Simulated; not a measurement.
# 2H-MoS₂ 3 layers, 2H (AA'): electron bands in an electric field

2H-MoS₂ 3 layers, 2H (AA'), a = 3.122 Å in the plane. An LDA calculation by the program (a plane-wave cutoff of 420 eV and 18 × 18 × 1 k-points). The field stands at right angles to the layer. Each panel has its zero at its own valence-band top.

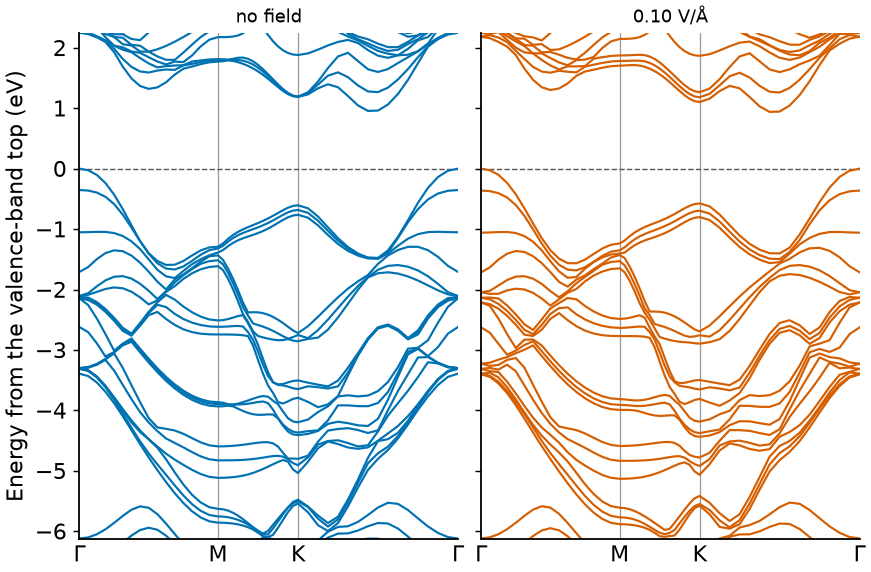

| field | gap on the path (eV) | smallest vertical gap (eV) | valence top | conduction bottom |
| --- | --- | --- | --- | --- |
| no field | 0.96 | 1.79 | Γ | between K and Γ (about 44 % of the way from K) |
| 0.10 V/Å | 0.94 | 1.68 | Γ | between K and Γ (about 44 % of the way from K) |

The gap on this path changes by less than 0.02 eV. LDA as a rule gives too small a gap, so the measured one is probably larger. The run leaves out spin–orbit coupling, which splits some of these bands by up to a few tenths of an eV.

Wall times of the underlying runs (LDA, MoS2, 9 atoms, k-mesh 18×18×1, cutoff 420 eV), all on 4 threads of Arm Neoverse V2, shared host:

| run | wall time |
| --- | --- |
| SCF, bands and DOS | 38 s |
| SCF and bands (altered settings) | 25 s |
